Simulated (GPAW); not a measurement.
# CH4OSe: calculation of the molecule and its ions

System: CH4OSe, SMILES C[SeH]=O.
Method: RPBE/real-space grid, scalar-relativistic datasets (GPAW 26.7.0).

The geometry comes from this level: GFN2-xTB.

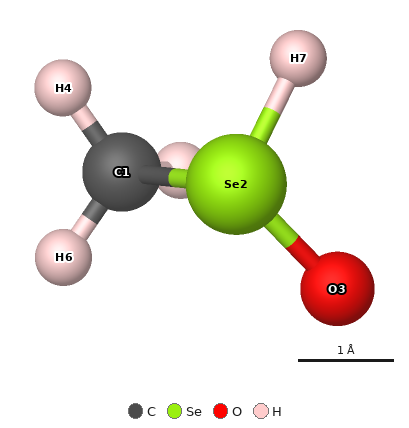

The input geometry (ball-and-stick view, seen at a tilt; atoms are numbered from 1 in the order of the input). Bond lengths as drawn: C–H 1.08 to 1.09 Å, C–Se 1.97 Å, H–Se 1.52 Å and O–Se 1.59 Å.

## Input file (ch4ose.py)
```python
from ase import Atoms
from gpaw import GPAW

atoms = Atoms(['C', 'Se', 'O', 'H', 'H', 'H', 'H'],
    positions=[[ -0.557850,   0.449760,  -0.361270],
               [  0.804680,  -0.134110,   0.934660],
               [  0.350550,  -1.611640,   1.320550],
               [ -0.228350,   1.342960,  -0.881090],
               [ -0.730870,  -0.375380,  -1.049490],
               [ -1.468020,   0.650620,   0.203040],
               [  1.829850,  -0.322210,  -0.166390]])
atoms.center(vacuum=4.5)

energies = {}
for name, charge, unpaired in [('neutral', 0, 0), ('oxidised', 1, 1)]:
    atoms.set_initial_magnetic_moments([unpaired / len(atoms)] * len(atoms))
    calc = GPAW(mode='fd',
                charge=charge,
                xc='RPBE',
                maxiter=100,
                h=0.18,
                occupations={'name': 'fermi-dirac', 'width': 0.0, 'fixmagmom': unpaired > 0},
                symmetry='off',
                txt='-')
    atoms.calc = calc
    energies[name] = atoms.get_potential_energy()
    print(f'{name:10} {energies[name]:12.5f} eV')

ip = energies['oxidised'] - energies['neutral']
print(f'Vertical IP             {ip:.3f} eV')
```

Command:
```bash
python3 -u ch4ose.py | tee ch4ose.out
```

## What the program printed
```
__  _  _
 | _ |_)|_||  |
 |__||  | ||/\| - 26.7.0

units:  Angstrom and eV
cores:  1
OpenMP: False

Versions:
  Python: 3.12.14
  ASE:    3.29.0
  Numpy:  2.5.5
  Scipy:  1.18.1
  Libxc:  7.0.0

        _gpaw.cpython-312-aarch64-linux-gnu.so

Input parameters:
  mode=FD(),
  charge=0.0,
  h=0.18,
  maxiter=100,
  occupations=Occupations(name='fermi-dirac', width=0.0, fixmagmom=False),
  symmetry=Symmetry(point_group=False, time_reversal=False),
  xc=XC(name='RPBE')

Diagonalizing LCAO Hamiltonian
Converting LCAO to fd mode
        .-----------------------------.
       /|                             |
      / |                             |
     /  |                             |
    /   |                             |
   /    |                             |
  /     |                             |
 *      |                             |
 |      |                             |
 |      |                             |
 |      |       H  O Se               |
 |      |         CH   H              |
 |      |        H                    |
 |      |                             |
 |      .-----------------------------.
 |     /                             /
 |    /                             /
 |   /                             /
 |  /                             /
 | /                             /
 |/                             /
 *-----------------------------*

Atoms  # Å, Bohr magnetons
|   | symbol |        x |        y |        z |    initial magnetic moments |
|---|--------|----------|----------|----------|-----------------------------|
| 0 |      C | 5.410170 | 6.561400 | 5.188220 | ( 0.0000,  0.0000,  0.0000) |
| 1 |     Se | 6.772700 | 5.977530 | 6.484150 | ( 0.0000,  0.0000,  0.0000) |
| 2 |      O | 6.318570 | 4.500000 | 6.870040 | ( 0.0000,  0.0000,  0.0000) |
| 3 |      H | 5.739670 | 7.454600 | 4.668400 | ( 0.0000,  0.0000,  0.0000) |
| 4 |      H | 5.237150 | 5.736260 | 4.500000 | ( 0.0000,  0.0000,  0.0000) |
| 5 |      H | 4.500000 | 6.762260 | 5.752530 | ( 0.0000,  0.0000,  0.0000) |
| 6 |      H | 7.797870 | 5.789430 | 5.383100 | ( 0.0000,  0.0000,  0.0000) |

Unit cell  # Å
| periodic |         x |         y |         z |   lengths |    angles |
|----------|-----------|-----------|-----------|-----------|-----------|
|       no | 12.297870 |  0.000000 |  0.000000 | 12.297870 | 90.000000 |
|       no |  0.000000 | 11.954600 |  0.000000 | 11.954600 | 90.000000 |
|       no |  0.000000 |  0.000000 | 11.370040 | 11.370040 | 90.000000 |

Number of symmetries: 1
Symmetry operations  # r_c * U_cc + t_c -> r_c
|   | kind |            matrix            |
|---|------|------------------------------|
| 0 |  E   |  1, 0, 0,  0, 1, 0,  0, 0, 1 |

BZ-sampling:
  Number of BZ points: 1
  Number of IBZ points: 1

  Monkhorst-Pack size: [1, 1, 1]
  Monkhorst-Pack shift: [0, 0, 0]

K-points  # in reciprocal-cell coordinates
|   |                                coordinates |     weight |
|---|--------------------------------------------|------------|
| 0 | (  0.00000000,   0.00000000,   0.00000000) | 1.00000000 |

Uniform wave function grid shape: (np.int64(67), np.int64(67), np.int64(63))
Spin-components: 1 (collinear spins)
Bands:           16
Projectors:      27
Spin-degeneracy: 2
Datatype:        float64

  Storage: CPU
  Wave functions: 36_199_296 bytes (36_199_296 per core)

Parallelization:
  kpt:    1
  domain: 1
  band:   1

Density:
  Valence electrons: 20.0
  Components: 1
  Grid points: [68 68 64]
  Charge: 0.0  # |e|

Potential:
  Grid points: [68 68 64]

species:
  C:
    name:    Carbon
    Z:       6.0
    valence: 4
    core:    2
    charge:  0.0  # [|e|]
    file:    C.RPBE.gz
    compensation charges:
      type: gauss
      rc: 0.20  # [Å]
      lmax: 2
    cutoffs:
      filter: 1.14  # [Å]
      core: 1.14  # [Å]
    projectors
    | kind |    occ | energy [eV] | rcut [Å] |
    |------|--------|-------------|----------|
    |   2s |  2.000 |     -13.815 |    0.635 |
    |   2p |  2.000 |      -5.254 |    0.635 |
    |    s |        |      13.396 |    0.635 |
    |    p |        |      21.957 |    0.635 |
    |    d |        |       0.000 |    0.635 |

    Using partial waves for C as LCAO basis

  Se:
    name:    Selenium
    Z:       34.0
    valence: 6
    core:    28
    charge:  0.0  # [|e|]
    file:    Se.RPBE.gz
    compensation charges:
      type: gauss
      rc: 0.27  # [Å]
      lmax: 2
    cutoffs:
      filter: 1.77  # [Å]
      core: 2.67  # [Å]
    projectors
    | kind |    occ | energy [eV] | rcut [Å] |
    |------|--------|-------------|----------|
    |   4s |  2.000 |     -17.221 |    0.847 |
    |   4p |  4.000 |      -6.481 |    1.005 |
    |    s |        |       9.991 |    0.847 |
    |    p |        |      20.730 |    1.005 |
    |    d |        |       0.000 |    0.847 |

    Using partial waves for Se as LCAO basis

  O:
    name:    Oxygen
    Z:       8.0
    valence: 6
    core:    2
    charge:  0.0  # [|e|]
    file:    O.RPBE.gz
    compensation charges:
      type: gauss
      rc: 0.21  # [Å]
      lmax: 2
    cutoffs:
      filter: 1.17  # [Å]
      core: 0.83  # [Å]
    projectors
    | kind |    occ | energy [eV] | rcut [Å] |
    |------|--------|-------------|----------|
    |   2s |  2.000 |     -24.041 |    0.688 |
    |   2p |  4.000 |      -8.984 |    0.598 |
    |    s |        |       3.170 |    0.688 |
    |    p |        |      18.228 |    0.598 |
    |    d |        |       0.000 |    0.619 |

    Using partial waves for O as LCAO basis

  H:
    name:    Hydrogen
    Z:       1.0
    valence: 1
    core:    0
    charge:  0.0  # [|e|]
    file:    H.RPBE.gz
    compensation charges:
      type: gauss
      rc: 0.15  # [Å]
      lmax: 2
    cutoffs:
      filter: 0.85  # [Å]
      core: 0.53  # [Å]
    projectors
    | kind |    occ | energy [eV] | rcut [Å] |
    |------|--------|-------------|----------|
    |   1s |  1.000 |      -6.572 |    0.476 |
    |    s |        |      20.639 |    0.476 |
    |    p |        |       0.000 |    0.476 |

    Using partial waves for H as LCAO basis

Reference energy: -69232.899179  # eV

eigensolver:
  PPCG
  Converge bands: occupied
  niter=2

density mixing:
  MSR1-Mixer
  Pratt-step length: 0.05
  Maximum mixing coefficient: 0.75
  Old densities: 10
  SVD Regularization: 0.005
  Good broyden scale: 1.0
  Trust region scale: 1.0
  Backstep threshold: 4.0
  History deletion threshold: 6.0
  Fourier metric: weight=20.0, sigma=0.015

occupation numbers:
  # Zero width

FastPoissonSolver using
    Stencil: 6*3+1=19 point O(h^6) finite-difference Laplacian
    FFT axes: []
    FST axes: [np.int64(2), np.int64(0), np.int64(1)]

xc functional:
  name: RPBE with 2 nearest neighbor stencil
interpolation: tri-quintic # 5. degree polynomial

Initialization done in: 1.968 s

convergence criteria:
- Maximum [total energy] change in last 3 cyles: 0.0005 eV / valence electron
- Maximum integral of absolute [dens]ity change: 0.0001 electrons / valence electron
- Maximum integral of absolute [eigenst]ate change: 4e-08 eV^2 / valence electron
maximum number of iterations: 100

SCF iterations
|iter     |     time |      energy | eigst |  dens |
|---------|----------|-------------|-------|-------|
|iter:   1| 00:00:03 |  -35.797434 | +1.14 |       |
|iter:   2| 00:00:04 |  -34.655651 | +0.04 | -0.61 |
|iter:   3| 00:00:06 |  -31.093747 | +0.52 | -0.66 |
|iter:   4| 00:00:07 |  -31.020874 | -0.30 | -1.19 |
|iter:   5| 00:00:09 |  -31.001030 | -0.92 | -1.51 |
|iter:   6| 00:00:10 |  -30.998798 | -1.68 | -2.20 |
|iter:   7| 00:00:11 |  -30.999075c| -2.73 | -2.51 |
|iter:   8| 00:00:13 |  -30.999152c| -3.49 | -2.91 |
|iter:   9| 00:00:14 |  -30.999160c| -4.37 | -3.54 |
|iter:  10| 00:00:16 |  -30.999161c| -4.94 | -4.05c|
|iter:  11| 00:00:17 |  -30.999161c| -5.76 | -4.52c|
|iter:  12| 00:00:19 |  -30.999161c| -6.26 | -4.95c|
|iter:  13| 00:00:20 |  -30.999161c| -7.04 | -5.58c|
|iter:  14| 00:00:21 |  -30.999161c| -7.51c| -5.84c|

Converged in 14 steps
SCF loop duration: 19.420 s (1.387 s/step)
Energy contributions relative to reference atoms: (reference = -69232.899179)

Energy contributions:
  Kinetic:          45.119429
  Coulomb:         -46.186509
  Zero:              0.545298
  External:          0.000000
  Xc:              -30.477379
  Entropy:           0.000000
  Spinorbit:         0.000000
  ----------------------------
  Free energy:     -30.999161
  Extrapolated:    -30.999161

dipole moment: (0.044776, 0.681673, -0.382033)  # |e|*Ang

Fermi level: -3.500
Eigenvalues  # (at kpt = [0.000, 0.000, 0.000])
| band index |      eig [eV] | occ [0-2] |
|------------|---------------|-----------|
|          0 |       -24.680 |     2.000 |
|        ... |               |           |
|          2 |       -16.150 |     2.000 |
|          3 |       -11.428 |     2.000 |
|          4 |       -10.908 |     2.000 |
|          5 |       -10.087 |     2.000 |
|          6 |        -9.811 |     2.000 |
|          7 |        -8.679 |     2.000 |
|          8 |        -6.361 |     2.000 |
|          9 |        -5.660 |     2.000 |
|         10 |        -1.341 |     0.000 |
|         11 |        -0.976 |     0.000 |
|         12 |        -0.651 |     0.000 |
|         13 |        -0.015 |     0.000 |
|         14 |         0.537 |     0.000 |
|         15 |         0.718 |     0.000 |

Gap: 4.319 eV
Transition (v -> c):
  (s=0, k=0, n=9, [0.00, 0.00, 0.00]) -> (s=0, k=0, n=10, [0.00, 0.00, 0.00])
No difference between direct/indirect transitions
vacuum-level: 0.000  # V
neutral       -30.99916 eV
  __  _  _
 | _ |_)|_||  |
 |__||  | ||/\| - 26.7.0

units:  Angstrom and eV
cores:  1
OpenMP: False

Versions:
  Python: 3.12.14
  ASE:    3.29.0
  Numpy:  2.5.5
  Scipy:  1.18.1
  Libxc:  7.0.0

        _gpaw.cpython-312-aarch64-linux-gnu.so

Input parameters:
  mode=FD(),
  charge=1,
  h=0.18,
  maxiter=100,
  occupations=Occupations(name='fermi-dirac', width=0.0, fixmagmom=True),
  symmetry=Symmetry(point_group=False, time_reversal=False),
  xc=XC(name='RPBE')

timing:  # [seconds]
  Total: 21.405  # ━━━━━━━━━━━━━━━━━━━━━━━━━━━━━━━━━━━━━━━━━━━━━━━━━━━━━━━━━━
  Init:   1.968  # ━━━━━╸
  SCF:   19.420  # ━━━━━━━━━━━━━━━━━━━━━━━━━━━━━━━━━━━━━━━━━━━━━━━━━━━━╸

Max RSS: 786.121  # MiB

Diagonalizing LCAO Hamiltonian
Converting LCAO to fd mode
        .-----------------------------.
       /|                             |
      / |                             |
     /  |                             |
    /   |                             |
   /    |                             |
  /     |                             |
 *      |                             |
 |      |                             |
 |      |                             |
 |      |       H  O Se               |
 |      |         CH   H              |
 |      |        H                    |
 |      |                             |
 |      .-----------------------------.
 |     /                             /
 |    /                             /
 |   /                             /
 |  /                             /
 | /                             /
 |/                             /
 *-----------------------------*

Atoms  # Å, Bohr magnetons
|   | symbol |        x |        y |        z |    initial magnetic moments |
|---|--------|----------|----------|----------|-----------------------------|
| 0 |      C | 5.410170 | 6.561400 | 5.188220 | ( 0.0000,  0.0000,  0.1429) |
| 1 |     Se | 6.772700 | 5.977530 | 6.484150 | ( 0.0000,  0.0000,  0.1429) |
| 2 |      O | 6.318570 | 4.500000 | 6.870040 | ( 0.0000,  0.0000,  0.1429) |
| 3 |      H | 5.739670 | 7.454600 | 4.668400 | ( 0.0000,  0.0000,  0.1429) |
| 4 |      H | 5.237150 | 5.736260 | 4.500000 | ( 0.0000,  0.0000,  0.1429) |
| 5 |      H | 4.500000 | 6.762260 | 5.752530 | ( 0.0000,  0.0000,  0.1429) |
| 6 |      H | 7.797870 | 5.789430 | 5.383100 | ( 0.0000,  0.0000,  0.1429) |

Unit cell  # Å
| periodic |         x |         y |         z |   lengths |    angles |
|----------|-----------|-----------|-----------|-----------|-----------|
|       no | 12.297870 |  0.000000 |  0.000000 | 12.297870 | 90.000000 |
|       no |  0.000000 | 11.954600 |  0.000000 | 11.954600 | 90.000000 |
|       no |  0.000000 |  0.000000 | 11.370040 | 11.370040 | 90.000000 |

Number of symmetries: 1
Symmetry operations  # r_c * U_cc + t_c -> r_c
|   | kind |            matrix            |
|---|------|------------------------------|
| 0 |  E   |  1, 0, 0,  0, 1, 0,  0, 0, 1 |

BZ-sampling:
  Number of BZ points: 1
  Number of IBZ points: 1

  Monkhorst-Pack size: [1, 1, 1]
  Monkhorst-Pack shift: [0, 0, 0]

K-points  # in reciprocal-cell coordinates
|   |                                coordinates |     weight |
|---|--------------------------------------------|------------|
| 0 | (  0.00000000,   0.00000000,   0.00000000) | 1.00000000 |

Uniform wave function grid shape: (np.int64(67), np.int64(67), np.int64(63))
Spin-components: 2 (collinear spins)
Bands:           16
Projectors:      27
Spin-degeneracy: 1
Datatype:        float64

  Storage: CPU
  Wave functions: 72_398_592 bytes (72_398_592 per core)

Parallelization:
  kpt:    1
  domain: 1
  band:   1

Density:
  Valence electrons: 20.0
  Components: 2
  Grid points: [68 68 64]
  Charge: 1.0  # |e|

Potential:
  Grid points: [68 68 64]

species:
  C:
    name:    Carbon
    Z:       6.0
    valence: 4
    core:    2
    charge:  0.0  # [|e|]
    file:    C.RPBE.gz
    compensation charges:
      type: gauss
      rc: 0.20  # [Å]
      lmax: 2
    cutoffs:
      filter: 1.14  # [Å]
      core: 1.14  # [Å]
    projectors
    | kind |    occ | energy [eV] | rcut [Å] |
    |------|--------|-------------|----------|
    |   2s |  2.000 |     -13.815 |    0.635 |
    |   2p |  2.000 |      -5.254 |    0.635 |
    |    s |        |      13.396 |    0.635 |
    |    p |        |      21.957 |    0.635 |
    |    d |        |       0.000 |    0.635 |

    Using partial waves for C as LCAO basis

  Se:
    name:    Selenium
    Z:       34.0
    valence: 6
    core:    28
    charge:  0.0  # [|e|]
    file:    Se.RPBE.gz
    compensation charges:
      type: gauss
      rc: 0.27  # [Å]
      lmax: 2
    cutoffs:
      filter: 1.77  # [Å]
      core: 2.67  # [Å]
    projectors
    | kind |    occ | energy [eV] | rcut [Å] |
    |------|--------|-------------|----------|
    |   4s |  2.000 |     -17.221 |    0.847 |
    |   4p |  4.000 |      -6.481 |    1.005 |
    |    s |        |       9.991 |    0.847 |
    |    p |        |      20.730 |    1.005 |
    |    d |        |       0.000 |    0.847 |

    Using partial waves for Se as LCAO basis

  O:
    name:    Oxygen
    Z:       8.0
    valence: 6
    core:    2
    charge:  0.0  # [|e|]
    file:    O.RPBE.gz
    compensation charges:
      type: gauss
      rc: 0.21  # [Å]
      lmax: 2
    cutoffs:
      filter: 1.17  # [Å]
      core: 0.83  # [Å]
    projectors
    | kind |    occ | energy [eV] | rcut [Å] |
    |------|--------|-------------|----------|
    |   2s |  2.000 |     -24.041 |    0.688 |
    |   2p |  4.000 |      -8.984 |    0.598 |
    |    s |        |       3.170 |    0.688 |
    |    p |        |      18.228 |    0.598 |
    |    d |        |       0.000 |    0.619 |

    Using partial waves for O as LCAO basis

  H:
    name:    Hydrogen
    Z:       1.0
    valence: 1
    core:    0
    charge:  0.0  # [|e|]
    file:    H.RPBE.gz
    compensation charges:
      type: gauss
      rc: 0.15  # [Å]
      lmax: 2
    cutoffs:
      filter: 0.85  # [Å]
      core: 0.53  # [Å]
    projectors
    | kind |    occ | energy [eV] | rcut [Å] |
    |------|--------|-------------|----------|
    |   1s |  1.000 |      -6.572 |    0.476 |
    |    s |        |      20.639 |    0.476 |
    |    p |        |       0.000 |    0.476 |

    Using partial waves for H as LCAO basis

Reference energy: -69232.899179  # eV

eigensolver:
  PPCG
  Converge bands: occupied
  niter=2

density mixing:
  MSR1-Mixer
  Pratt-step length: 0.05
  Maximum mixing coefficient: 0.75
  Old densities: 10
  SVD Regularization: 0.005
  Good broyden scale: 1.0
  Trust region scale: 1.0
  Backstep threshold: 4.0
  History deletion threshold: 6.0
  Fourier metric: weight=20.0, sigma=0.015

occupation numbers:
  Fixed magnetic moment: 1.000
  # Zero width

FastPoissonSolver using
    Stencil: 6*3+1=19 point O(h^6) finite-difference Laplacian
    FFT axes: []
    FST axes: [np.int64(2), np.int64(0), np.int64(1)]

xc functional:
  name: RPBE with 2 nearest neighbor stencil
interpolation: tri-quintic # 5. degree polynomial

Initialization done in: 2.725 s

convergence criteria:
- Maximum [total energy] change in last 3 cyles: 0.0005 eV / valence electron
- Maximum integral of absolute [dens]ity change: 0.0001 electrons / valence electron
- Maximum integral of absolute [eigenst]ate change: 4e-08 eV^2 / valence electron
maximum number of iterations: 100

SCF iterations
|iter     |     time |      energy | eigst |  dens |  magmom |
|---------|----------|-------------|-------|-------|---------|
|iter:   1| 00:00:26 |  -29.900510 | +1.19 |       |  +0.9981|
|iter:   2| 00:00:29 |  -27.830378 | +0.09 | -0.45 |  +0.9982|
|iter:   3| 00:00:31 |  -22.045100 | +0.46 | -0.50 |  +0.9991|
|iter:   4| 00:00:34 |  -21.863312 | -0.04 | -0.91 |  +0.9995|
|iter:   5| 00:00:37 |  -21.868796 | -0.66 | -1.16 |  +0.9998|
|iter:   6| 00:00:39 |  -21.826053 | -0.92 | -1.43 |  +0.9999|
|iter:   7| 00:00:42 |  -21.831397 | -1.88 | -1.97 |  +1.0000|
|iter:   8| 00:00:45 |  -21.832933c| -2.45 | -2.26 |  +1.0000|
|iter:   9| 00:00:48 |  -21.833138c| -3.09 | -2.76 |  +1.0000|
|iter:  10| 00:00:50 |  -21.833176c| -3.82 | -3.07 |  +1.0000|
|iter:  11| 00:00:53 |  -21.833183c| -4.49 | -3.43 |  +1.0000|
|iter:  12| 00:00:56 |  -21.833184c| -5.22 | -3.94 |  +1.0000|
|iter:  13| 00:00:59 |  -21.833184c| -5.85 | -4.28c|  +1.0000|
|iter:  14| 00:01:02 |  -21.833184c| -6.56 | -4.81c|  +1.0000|
|iter:  15| 00:01:04 |  -21.833184c| -7.25 | -5.23c|  +1.0000|
|iter:  16| 00:01:06 |  -21.833184c| -7.66c| -5.58c|  +1.0000|

Converged in 16 steps
SCF loop duration: 42.090 s (2.631 s/step)
Energy contributions relative to reference atoms: (reference = -69232.899179)

Energy contributions:
  Kinetic:          35.576103
  Coulomb:         -36.247211
  Zero:              0.536655
  External:          0.000000
  Xc:              -21.698732
  Entropy:           0.000000
  Spinorbit:         0.000000
  ----------------------------
  Free energy:     -21.833184
  Extrapolated:    -21.833184

dipole moment: (6.467964, 6.353825, 5.826810)  # |e|*Ang

Total magnetic moment: (0.000000, 0.000000, 1.000000)

Local magnetic moments
|        x |        y |         z |
|----------|----------|-----------|
| 0.000000 | 0.000000 |  0.038062 |  # C    0
| 0.000000 | 0.000000 |  0.076589 |  # Se   1
| 0.000000 | 0.000000 |  0.385222 |  # O    2
| 0.000000 | 0.000000 |  0.001781 |  # H    3
| 0.000000 | 0.000000 |  0.004121 |  # H    4
| 0.000000 | 0.000000 | -0.001103 |  # H    5
| 0.000000 | 0.000000 |  0.022284 |  # H    6

Fermi levels: -10.165, -13.278
Eigenvalues  # (at kpt = [0.000, 0.000, 0.000])
| band index |      eig [eV] | occ [0-1] |      eig [eV] | occ [0-1] |
|------------|---------------|-----------|---------------|-----------|
|          0 |       -33.318 |     1.000 |       -32.566 |     1.000 |
|        ... |               |           |               |           |
|          2 |       -22.947 |     1.000 |       -22.718 |     1.000 |
|          3 |       -18.521 |     1.000 |       -18.174 |     1.000 |
|          4 |       -17.584 |     1.000 |       -17.175 |     1.000 |
|          5 |       -17.433 |     1.000 |       -17.002 |     1.000 |
|          6 |       -16.322 |     1.000 |       -16.229 |     1.000 |
|          7 |       -16.199 |     1.000 |       -15.691 |     1.000 |
|          8 |       -14.255 |     1.000 |       -13.870 |     1.000 |
|          9 |       -14.191 |     1.000 |       -12.686 |     0.000 |
|         10 |        -7.645 |     0.000 |        -7.394 |     0.000 |
|         11 |        -7.624 |     0.000 |        -7.373 |     0.000 |
|         12 |        -6.585 |     0.000 |        -6.356 |     0.000 |
|         13 |        -4.554 |     0.000 |        -4.475 |     0.000 |
|         14 |        -3.744 |     0.000 |        -3.686 |     0.000 |
|         15 |        -3.634 |     0.000 |        -3.548 |     0.000 |

Gap: 5.040 eV
Transition (v -> c):
  (s=1, k=0, n=9, [0.00, 0.00, 0.00]) -> (s=0, k=0, n=10, [0.00, 0.00, 0.00])
No difference between direct/indirect transitions
vacuum-level: 0.000  # V
oxidised      -21.83318 eV
Vertical IP             9.166 eV
```

## Results in brief

| quantity | value |
| --- | --- |
| outcome | converged |
| ionisation energy | 9.17 eV |
| hardware | 1 thread of Arm Neoverse V2, 24 GiB of memory available, shared host |
| wall time | 67 s |
| peak memory | 1 GiB |
